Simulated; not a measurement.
**C₃H₉FSi: density, localisation and related maps**

Input

```
crystal:
  periodic: [false, false, false]
  atoms:
    - {symbol: C, position_ang: [-0.177322, -1.284343, -2.456490]}
    - {symbol: C, position_ang: [-0.080854, -0.100575, -1.496459]}
    - {symbol: C, position_ang: [-0.933933, -1.754350, 1.000174]}
    - {symbol: F, position_ang: [-2.754600, -0.260872, -0.569892]}
    - {symbol: Si, position_ang: [-1.215447, -0.215065, -0.013332]}
    - {symbol: H, position_ang: [-1.204791, -1.409531, -2.831920]}
    - {symbol: H, position_ang: [0.480275, -1.156160, -3.330200]}
    - {symbol: H, position_ang: [0.110050, -2.229509, -1.969073]}
    - {symbol: H, position_ang: [-0.315441, 0.842683, -2.020129]}
    - {symbol: H, position_ang: [0.951691, 0.018644, -1.120627]}
    - {symbol: H, position_ang: [-1.098582, 1.010633, 0.832125]}
    - {symbol: H, position_ang: [0.086062, -1.763121, 1.416660]}
    - {symbol: H, position_ang: [-1.061036, -2.660701, 0.388224]}
    - {symbol: H, position_ang: [-1.643845, -1.808519, 1.839527]}
basis:
  gaussian: {orbitals: def2-SVPD}
hamiltonian: {xc: pbe0}
output: {forces: true, orbitals: {seedname: orbitals}}
```

Command:

```sh
dft run input.yaml --threads 2 --pin off --max-ram 4350MiB --events-out events.jsonl --progress --plain --runs-dir runs
```

Geometry: PBE0-D3(BJ)/def2-SVP.

All numbers below come from isolated molecule in a Gaussian basis; Kohn-Sham density functional theory, functional PBE0.

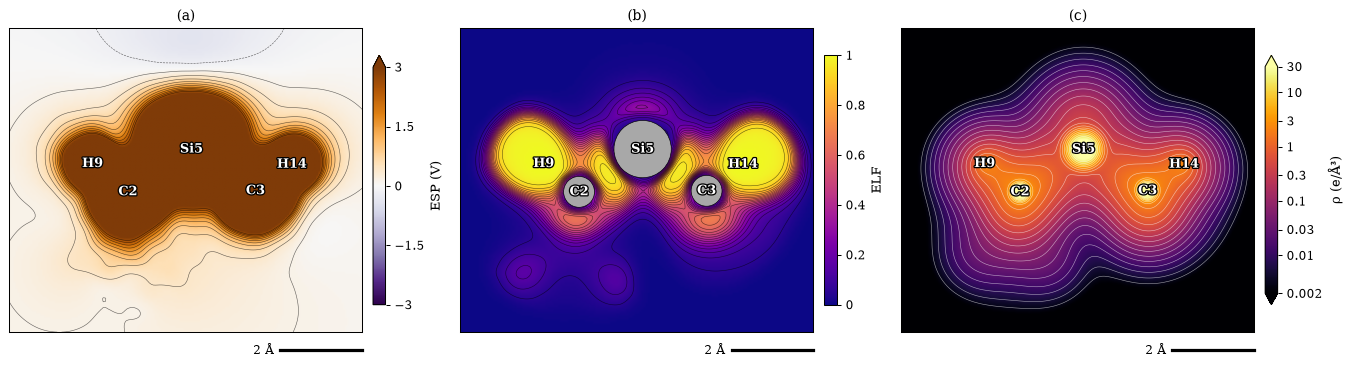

Figure 1. (a) electrostatic potential; (b) electron localisation function; (c) total electron density on the plane of atoms C2, Si5 and C3. Grey discs cover the atomic cores in the ELF map.

### Describe what can be read from this map.

Atoms in the plane: C, Si and H. C–Si (1.86 Å): ρ is about 0.99 e/Å³ halfway; the ELF peaks at about 0.95 between the atoms, as expected for localised, covalent bonding. C–H (1.10 Å): the density is about 1.9 e/Å³ at the midpoint; the ELF climbs to about 1 towards the hydrogen, as it does in any bond to H (an ordinary covalent bond to hydrogen). In this plane, outside the dense part of the molecule, the potential is most negative (−0.4 V) near H11, which lies off the plane.

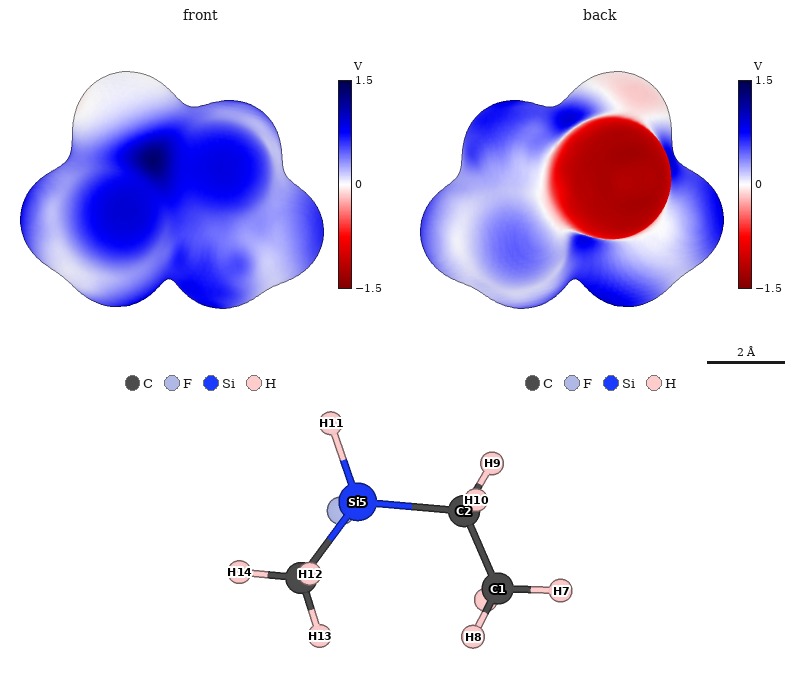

Figure 2. The molecular electrostatic potential painted on the density surface at 0.002 e/bohr³, seen from the front and from behind; red is negative and blue positive. The bare structure is drawn below in the same view.

### Which sites attract a positive test charge, and which a negative one?

A positive charge is drawn to the negative regions and a negative charge to the positive ones. The most negative region (about −1.3 V) lies over F4, the most positive (about +1.2 V) over Si5.

### How polar is the molecule by this calculation?

Its dipole moment is 2.04 D.

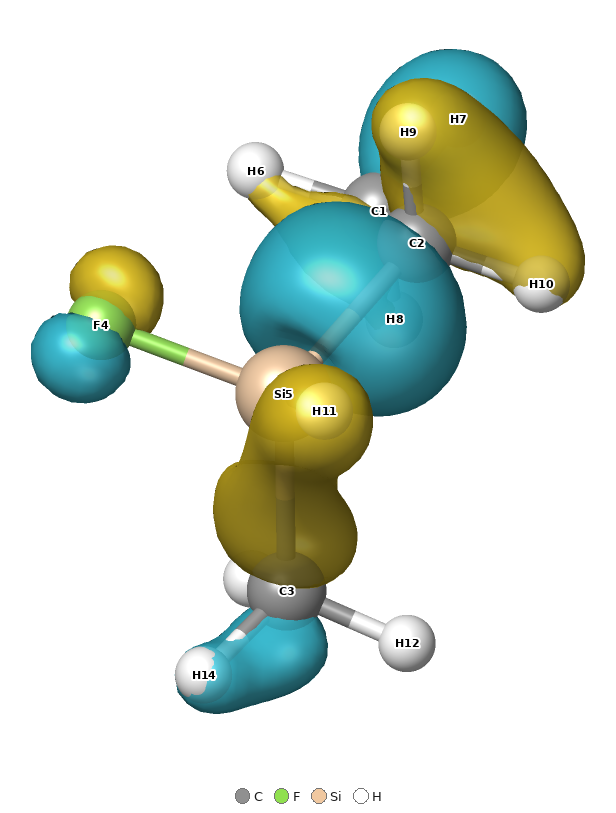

Figure 3. The HOMO at ±0.15 Å⁻³ᐟ² (yellow and cyan are the two phases), seen at an oblique angle.

### What is the character of this orbital?

By Hirshfeld shares it lies mainly on C2 (about 30 %), Si5 (about 20 %), C1 (about 10 %), C3 (about 10 %) and H7 (about 5 %). Its energy is −8.40 eV.

Time and hardware: the run behind this (14 atoms in its input) took 6.3 s of wall time on 2 threads of Arm Neoverse V1. The host was shared, and the program was a development build.
